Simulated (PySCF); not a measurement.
**Excited-state calculation of C5H8O2**

C5H8O2, computed with TDDFT B3LYP/def2-SVPD, vertical, gas phase, core orbitals frozen in the response (PySCF 2.14.0).

The geometry comes from this level: PBE0-D3(BJ)/def2-SVP.

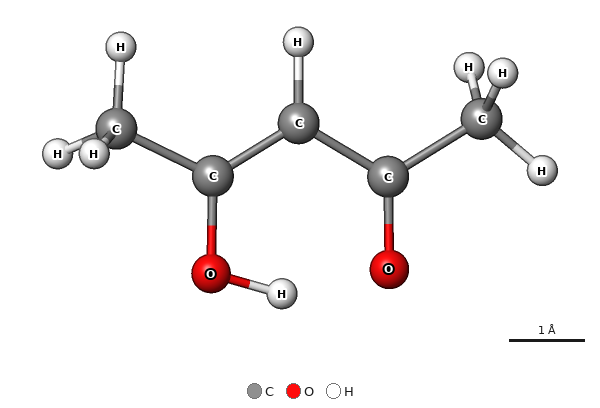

**Figure 1.** The structure as given in the input (ball-and-stick view, seen at a tilt).

Key numbers:

- outcome: converged
- total energy: −345.577979 hartree
- HOMO: −6.87 eV
- LUMO: −1.54 eV
- dipole moment: 3.22 D
- mean polarisability: 73.24 a.u.
- lowest singlet excitation: 4.31 eV
- hardware: 8 threads of AMD EPYC (Zen 3), 64 GiB of memory available, shared host
- wall time: 26 s (CPU time 79 s)
- peak memory: 1.1 GiB

The input:
```
{"job": {"kind": "uv", "xc": "B3LYP", "basis": "def2-SVPD", "nstates": 12, "ntriplets": 4}, "charge": 0, "multiplicity": 1}
C      2.628573     0.395811     0.086822
C      1.219612    -0.098196    -0.084620
O      1.017195    -1.223174    -0.574939
C      0.129378     0.746125     0.324769
C     -1.162826     0.295542     0.171026
C     -2.365864     1.079318     0.565320
O     -1.419389    -0.880509    -0.339690
H      3.333106    -0.362824    -0.274968
H      2.774424     1.334313    -0.470277
H      2.829811     0.613846     1.147226
H      0.318292     1.730317     0.752383
H     -2.100568     2.072339     0.946947
H     -2.925248     0.528699     1.337874
H     -3.037033     1.184024    -0.300937
H     -0.502472    -1.281453    -0.547706
```

The first line tells a small driver script what to run in PySCF; the rest is the geometry in Å.

Output:
```
coarse grid: 12568 points
cycle   1  E = -345.3289428275  dE =  9.599e-01  |g| = 9.386e-01  |ddm| = 7.210e+00
cycle   2  E = -344.8109648867  dE =  5.180e-01  |g| = 1.855e+00  |ddm| = 3.641e+00
cycle   3  E = -345.4860529600  dE = -6.751e-01  |g| = 2.915e-01  |ddm| = 2.953e+00
cycle   4  E = -345.5048557247  dE = -1.880e-02  |g| = 8.147e-02  |ddm| = 4.971e-01
cycle   5  E = -345.5057423353  dE = -8.866e-04  |g| = 4.437e-02  |ddm| = 1.135e-01
cycle   6  E = -345.5061353310  dE = -3.930e-04  |g| = 9.061e-03  |ddm| = 5.772e-02
cycle   7  E = -345.5061510933  dE = -1.576e-05  |g| = 3.340e-03  |ddm| = 1.789e-02
cycle   8  E = -345.5061537487  dE = -2.655e-06  |g| = 7.854e-04  |ddm| = 6.451e-03
final grid: 121432 points
cycle   9  E = -345.5779724617  dE = -4.789e-05  |g| = 5.363e-03  |ddm| = 1.712e-01
cycle  10  E = -345.5779618138  dE =  1.065e-05  |g| = 8.833e-03  |ddm| = 2.287e-02
cycle  11  E = -345.5779787344  dE = -1.692e-05  |g| = 1.915e-03  |ddm| = 1.359e-02
cycle  12  E = -345.5779794700  dE = -7.356e-07  |g| = 2.220e-04  |ddm| = 2.488e-03
cycle  13  E = -345.5779794751  dE = -5.110e-09  |g| = 1.648e-04  |ddm| = 5.691e-04
cycle  14  E = -345.5779794801  dE = -5.034e-09  |g| = 3.022e-05  |ddm| = 1.841e-04
cycle  15  E = -345.5779794803  dE = -1.519e-10  |g| = 1.181e-05  |ddm| = 6.834e-05
```

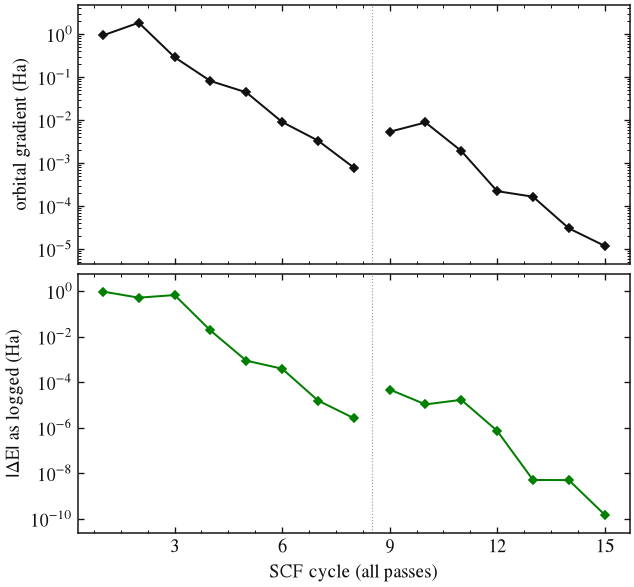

**Figure 2.** Convergence of the self-consistent field: orbital gradient and size of the energy change against the SCF cycle. The dotted line marks the change from a coarse to the final integration grid. The first 8 cycles use a coarse grid, the final grid takes over at cycle 9, and the field converges after 15 cycles in all.

```
converged SCF energy = -345.5779794803

Static polarisability (au): isotropic 73.236, principal 49.708 69.541 100.461

Singlet excitations
state   eV       nm        f      main configurations
  1   4.3113    287.6   0.00077   H-1->L 0.99
  2   5.0676    244.7   0.30258   H->L 0.97
  3   6.2504    198.4   0.00316   H->L+1 0.98
  4   6.8585    180.8   0.04021   H-1->L+1 0.96
  5   6.9150    179.3   0.00069   H->L+2 0.99
  6   7.0970    174.7   0.00002   H-1->L+3 0.49, H-3->L 0.48
  7   7.2784    170.3   0.04607   H->L+3 0.89
  8   7.4010    167.5   0.00401   H->L+4 0.96
  9   7.4191    167.1   0.00070   H-3->L 0.50, H-1->L+3 0.47
 10   7.4875    165.6   0.00235   H-1->L+2 0.91
 11   7.7076    160.9   0.00344   H->L+5 0.96
 12   7.9213    156.5   0.12841   H-2->L 0.68, H->L+8 0.09

Triplet excitations (Tamm-Dancoff, eV): 3.3778 3.9442 5.9838 6.1611
```

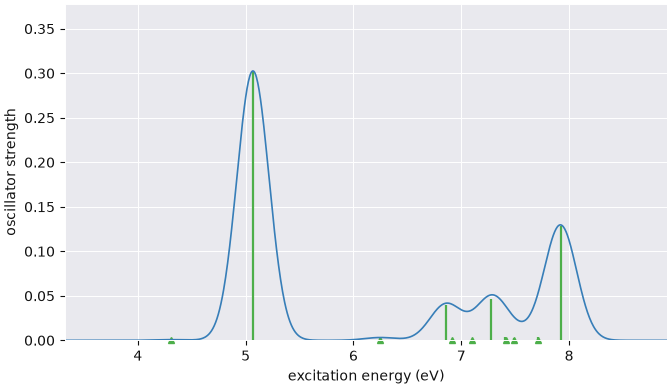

**Figure 3.** Computed excitations as sticks (degenerate states added up, dark ones marked on the axis), with a Gaussian envelope of 0.35 eV full width at half maximum, scaled to the tallest. Of the 12 states the lowest lies at 4.31 eV (f = 0.001); the strongest line is at 5.07 eV, or 245 nm (f = 0.303).

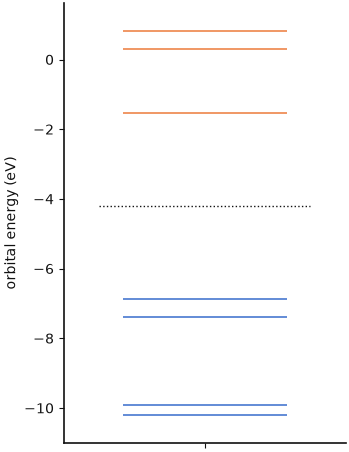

**Figure 4.** Orbital energies near the frontier; the dotted line parts filled from empty levels, and levels within 0.02 eV of each other stand side by side. Highest filled −6.87 eV, lowest empty −1.54 eV, 5.33 eV apart.
